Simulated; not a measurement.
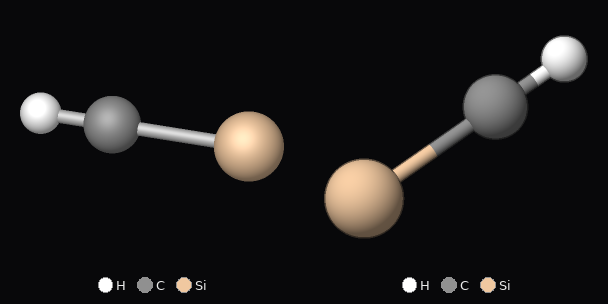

Figure made from data computed with an electronic-structure code.

The same structure drawn twice, from different directions.

Charge −1, singlet. Geometry: a fixed input geometry, not necessarily a minimum.

Description:

The species is CHSi⁻. All atoms lie on one line. Coordination: 1 C linear.
